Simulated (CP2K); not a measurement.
# C3H7F (1-fluoropropane): HF/STO-3G

What is the vertical ionisation energy of C3H7F (1-fluoropropane) at HF/STO-3G? 

Program for the calculation: CP2K 2026.2.

**1. The structure to begin with**

C3H7F: 11 atoms, total charge 0, spin state singlet. As SMILES, `CCCF`. Geometry: relaxed at PBE0-D4/def2-TZVP. This is one conformer, not always the lowest.

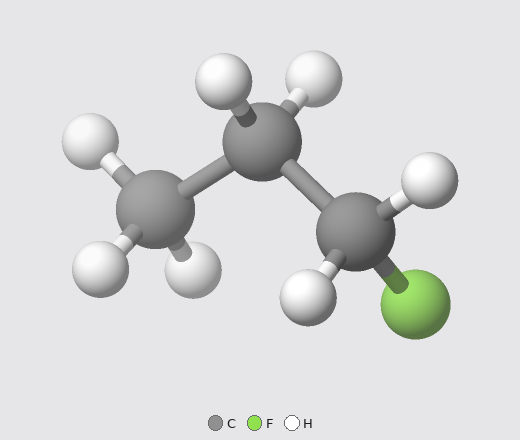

The structure, seen from a chosen angle (carbon grey, fluorine green, hydrogen white).

**2. A single-point energy at HF/STO-3G**

qs.inp reads:

```
&GLOBAL
    PROJECT_NAME qs
    RUN_TYPE ENERGY
    PRINT_LEVEL MEDIUM
&END GLOBAL

&FORCE_EVAL
    METHOD QS
    &DFT
        BASIS_SET_FILE_NAME ./sto_3g.basis
        POTENTIAL_FILE_NAME POTENTIAL
        &QS
            METHOD GAPW
            EPS_DEFAULT 1.0E-10
        &END QS
        &MGRID
            CUTOFF 280
            REL_CUTOFF 50
            NGRIDS 4
        &END MGRID
        &POISSON
            PERIODIC NONE
            POISSON_SOLVER MULTIPOLE
        &END POISSON
        &SCF
            SCF_GUESS ATOMIC
            EPS_SCF 1.0E-07
            MAX_SCF 80
            ADDED_MOS 3
            &DIAGONALIZATION
                ALGORITHM STANDARD
            &END DIAGONALIZATION
            &MIXING
                METHOD DIRECT_P_MIXING
                ALPHA 0.4
            &END MIXING
        &END SCF
        &XC
            &XC_FUNCTIONAL NONE
            &END XC_FUNCTIONAL
            &HF
                FRACTION 1
                &SCREENING
                    EPS_SCHWARZ 1.0E-10
                &END SCREENING
                &MEMORY
                    MAX_MEMORY 1050
                &END MEMORY
            &END HF
        &END XC
        &PRINT
            &MOMENTS
                PERIODIC F
                REFERENCE COM
                MAX_MOMENT 1
            &END MOMENTS
            &MO ON
                ENERGIES T
                OCCUPATION_NUMBERS T
                NDIGITS 6
                &EACH
                    QS_SCF 0
                &END EACH
                ADD_LAST NUMERIC
            &END MO
            &LOWDIN ON
            &END LOWDIN
            &HIRSHFELD OFF
            &END HIRSHFELD
            &MO_MOLDEN ON
                NDIGITS 8
            &END MO_MOLDEN
        &END PRINT
    &END DFT
    &SUBSYS
        &CELL
            ABC 9.9 11.1 10
            PERIODIC NONE
        &END CELL
        &COORD
            C     -0.289630     1.245420    -0.153930
            C      0.471690    -0.044890    -0.403110
            C      0.008430    -1.183980     0.468130
            F     -1.317730    -1.489300     0.199580
            H     -1.357130     1.107780    -0.334920
            H      0.062640     2.044560    -0.809030
            H     -0.166470     1.581680     0.879430
            H      0.378320    -0.346810    -1.451230
            H      1.541500     0.099250    -0.213770
            H      0.073180    -0.923890     1.530510
            H      0.595200    -2.089830     0.288350
        &END COORD
        &TOPOLOGY
            &CENTER_COORDINATES
            &END CENTER_COORDINATES
        &END TOPOLOGY
        &KIND C
            BASIS_SET STO-3G
            POTENTIAL ALL
            LEBEDEV_GRID 194
            RADIAL_GRID 100
        &END KIND
        &KIND F
            BASIS_SET STO-3G
            POTENTIAL ALL
            LEBEDEV_GRID 194
            RADIAL_GRID 100
        &END KIND
        &KIND H
            BASIS_SET STO-3G
            POTENTIAL ALL
            LEBEDEV_GRID 194
            RADIAL_GRID 100
        &END KIND
    &END SUBSYS
&END FORCE_EVAL
```

The run is started by

```bash
$ OMP_NUM_THREADS=1 cp2k.psmp -i qs.inp -o qs.out
```

Output:

```text
CP2K| version string:                                       CP2K version 2026.2
[...]
 GLOBAL| Method name                                                        CP2K
[...]
 GLOBAL| Run type                                                         ENERGY
[...]
 DFT| Spin restricted Kohn-Sham (RKS) calculation                            RKS
 DFT| Multiplicity                                                             1
[...]
 DFT| Charge                                                                   0
[...]
 QS| Method:                                                                GAPW
[...]
 QS| Density cutoff [a.u.]:                                                140.0
[...]
 QS| Relative density cutoff [a.u.]:                                        25.0
[...]
                             - Atoms:                                         11
[...]
                             - Spherical basis functions:                     27
[...]
 Number of electrons:                                                         34
[...]
     1 P_Mix/Diag. 0.40E+00    0.5     1.18159558      -213.4685277986 -2.13E+02
[...]
    15 DIIS/Diag.  0.14E-06    0.2     0.00000007      -214.3322220805 -2.84E-13
  *** SCF run converged in    15 steps ***
[...]
  Overlap energy of the core charge distribution:               0.00000573470290
  Self energy of the core charge distribution:               -201.77494725403753
  Core Hamiltonian energy:                                    -20.68310670625459
  Hartree energy:                                              63.91670148766396
  Exchange-correlation energy:                                  0.00000000000000
  Hartree-Fock Exchange energy:                               -28.35263415251239
[...]
                     Mulliken Population Analysis
 #  Atom  Element  Kind  Atomic population                           Net charge
       1     C        1          6.173915                             -0.173915
       2     C        1          6.107107                             -0.107107
       3     C        1          5.971212                              0.028788
       4     F        2          9.163209                             -0.163209
       5     H        3          0.935477                              0.064523
       6     H        3          0.939738                              0.060262
       7     H        3          0.943076                              0.056924
       8     H        3          0.938371                              0.061629
       9     H        3          0.940740                              0.059260
      10     H        3          0.944430                              0.055570
      11     H        3          0.942726                              0.057274
 # Total charge                             34.000000                  0.000000
[...]
  Dipole moment [Debye]
    X=  0.1142405E+01 Y=  0.3965517E+00 Z=  0.1174389E+00  Total=      1.2149628
 ENERGY| Total FORCE_EVAL ( QS ) energy [hartree]           -214.332222080530812
[...]
```

It took 4.8 s on 1 thread of Arm Neoverse V2, shared host; peak memory 0.57 GiB.

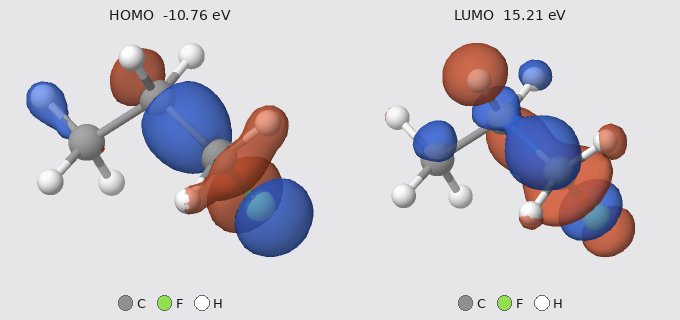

Frontier orbitals of this run, surfaces at ±0.2 Å^-3/2.

**3. The doublet cation**

calc.inp reads:

```
&GLOBAL
  PROJECT calc
  RUN_TYPE ENERGY
  PRINT_LEVEL MEDIUM
&END GLOBAL

&FORCE_EVAL
  METHOD Quickstep
  &DFT
    BASIS_SET_FILE_NAME ./sto_3g.basis
    POTENTIAL_FILE_NAME POTENTIAL
    CHARGE 1
    MULTIPLICITY 2
    UNRESTRICTED_KOHN_SHAM T
    &QS
      METHOD GAPW
      EPS_DEFAULT 1.0E-10
    &END QS
    ! plane-wave cutoff in Ry
    &MGRID
      CUTOFF 280
      REL_CUTOFF 50
      NGRIDS 4
    &END MGRID
    &POISSON
      PERIODIC NONE
      POISSON_SOLVER MULTIPOLE
    &END POISSON
    ! SCF settings
    &SCF
      SCF_GUESS ATOMIC
      EPS_SCF 1.0E-06
      MAX_SCF 50
      &OT ON
        MINIMIZER DIIS
        PRECONDITIONER FULL_ALL
      &END OT
      &OUTER_SCF
        EPS_SCF 1.0E-06
        MAX_SCF 5
      &END OUTER_SCF
    &END SCF
    &XC
      &XC_FUNCTIONAL NONE
      &END XC_FUNCTIONAL
      ! exact exchange
      &HF
        FRACTION 1
        &SCREENING
          EPS_SCHWARZ 1.0E-10
          SCREEN_ON_INITIAL_P F
        &END SCREENING
        &INTERACTION_POTENTIAL
          POTENTIAL_TYPE COULOMB
        &END INTERACTION_POTENTIAL
        &MEMORY
          MAX_MEMORY 1050
        &END MEMORY
      &END HF
    &END XC
    ! extra output
    &PRINT
      &MOMENTS
        PERIODIC F
        REFERENCE COM
        MAX_MOMENT 1
      &END MOMENTS
      &MO_CUBES
        NLUMO 5
        NHOMO -1
        WRITE_CUBE F
      &END MO_CUBES
      &LOWDIN ON
      &END LOWDIN
      &HIRSHFELD OFF
      &END HIRSHFELD
      &MO_MOLDEN ON
        NDIGITS 8
        NLUMO 5
      &END MO_MOLDEN
    &END PRINT
  &END DFT
  ! structure
  &SUBSYS
    ! vacuum box
    &CELL
      ABC [angstrom] 9.9 11.1 10
      PERIODIC NONE
    &END CELL
    &COORD
      C     -0.289630     1.245420    -0.153930
      C      0.471690    -0.044890    -0.403110
      C      0.008430    -1.183980     0.468130
      F     -1.317730    -1.489300     0.199580
      H     -1.357130     1.107780    -0.334920
      H      0.062640     2.044560    -0.809030
      H     -0.166470     1.581680     0.879430
      H      0.378320    -0.346810    -1.451230
      H      1.541500     0.099250    -0.213770
      H      0.073180    -0.923890     1.530510
      H      0.595200    -2.089830     0.288350
    &END COORD
    &TOPOLOGY
      &CENTER_COORDINATES
      &END CENTER_COORDINATES
    &END TOPOLOGY
    &KIND C
      BASIS_SET STO-3G
      POTENTIAL ALL
      LEBEDEV_GRID 194
      RADIAL_GRID 100
    &END KIND
    &KIND F
      BASIS_SET STO-3G
      POTENTIAL ALL
      LEBEDEV_GRID 194
      RADIAL_GRID 100
    &END KIND
    &KIND H
      BASIS_SET STO-3G
      POTENTIAL ALL
      LEBEDEV_GRID 194
      RADIAL_GRID 100
    &END KIND
  &END SUBSYS
&END FORCE_EVAL
```

The run is started by

```bash
$ OMP_NUM_THREADS=1 cp2k.psmp -i calc.inp -o calc.out
```

Output (excerpt; [...] marks lines left out):

```text
CP2K| version string:                                       CP2K version 2026.2
[...]
 GLOBAL| Method name                                                        CP2K
[...]
 GLOBAL| Run type                                                         ENERGY
[...]
 DFT| Spin unrestricted (spin-polarized) Kohn-Sham calculation               UKS
 DFT| Multiplicity                                                             2
[...]
 DFT| Charge                                                                   1
[...]
 QS| Method:                                                                GAPW
[...]
 QS| Density cutoff [a.u.]:                                                140.0
[...]
 QS| Relative density cutoff [a.u.]:                                        25.0
[...]
                             - Atoms:                                         11
[...]
                             - Spherical basis functions:                     27
[...]
 Number of electrons:                                                         17
[...]
     1 OT DIIS     0.15E+00    0.6     0.27813011      -200.2121866310 -2.00E+02
[...]
    21 OT DIIS     0.15E+00    0.4     0.00000079      -214.0199953825 -1.02E-04
  *** SCF run converged in    21 steps ***
[...]
  Overlap energy of the core charge distribution:               0.00000573470290
  Self energy of the core charge distribution:               -201.77494725403753
  Core Hamiltonian energy:                                    -22.46369461342421
  Hartree energy:                                              65.64335710115834
  Exchange-correlation energy:                                  0.00000000000000
  Hartree-Fock Exchange energy:                               -27.74348551259768
[...]
                     Mulliken Population Analysis
 #  Atom  Element  Kind  Atomic population (alpha,beta) Net charge  Spin moment
       1     C        1         3.087936     3.095135    -0.183072    -0.007199
       2     C        1         3.093246     3.010554    -0.103800     0.082692
       3     C        1         2.945935     3.026954     0.027111    -0.081018
       4     F        2         4.801101     3.831432     0.367467     0.969668
[...]
  Dipole moment [Debye]
    X=  0.2819599E-01 Y= -0.2857720E+01 Z=  0.1025129E+01  Total=      3.0361568
[...]
 HOMO - LUMO gap [eV] :   12.196354
 ENERGY| Total FORCE_EVAL ( QS ) energy [hartree]           -214.019995382479919
[...]
```

It took 49 s on 1 thread of Arm Neoverse V2, shared host; peak memory 0.6 GiB.

**4. Summary of results**

At HF/STO-3G:

| quantity | value |
| --- | --- |
| singlet C3H7F: total energy | -214.33222 Eh |
| singlet C3H7F: dipole moment | 1.21 D |
| singlet C3H7F: HOMO energy | -10.76 eV |
| singlet C3H7F: LUMO energy | 15.21 eV |
| singlet C3H7F: HOMO–LUMO gap | 25.97 eV |
| doublet cation: total energy | -214.02000 Eh |
| doublet cation: HOMO energy (highest over α and β) | -18.14 eV |
| doublet cation: LUMO energy (lowest over α and β) | -5.94 eV |
| doublet cation: ⟨S²⟩ | 0.754 |
| vertical ionisation energy (to the doublet cation) | 8.496 eV |

What this shows: Removing an electron at fixed nuclei costs 8.50 eV (196 kcal/mol). The negative HOMO energy of the first species, 10.76 eV, lies 2.26 eV above that difference. In a minimal basis such a difference can be off by several eV, whatever the method.
